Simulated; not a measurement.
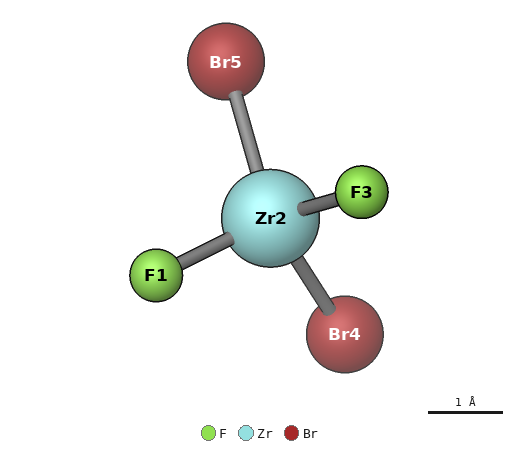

Orthographic view. Depth is shown by fading: the farther an atom, the more it takes the colour of the background. Charge 0, singlet. Computed geometry: PBE-D4/def2-SVP optimisation. No frequency run is at hand to confirm it as a minimum.

Write a Z-matrix (Å, degrees) in the order of the atom numbers, with these reference atoms: 2 to 1; 3 to 2, 1; 4 to 2, 3, 1; 5 to 2, 3, 1.

```
F  
Zr   1   1.898
F    2   1.898   1   108.8
Br   2   2.498   3   109.6   1  -119.8
Br   2   2.497   3   109.5   1   119.7
```

Run time: a run of the calculation behind this (5 atoms in its input) took 48 s on 4 threads of Intel Xeon at 2.5 GHz. The host was shared with other jobs. The program was a development build.
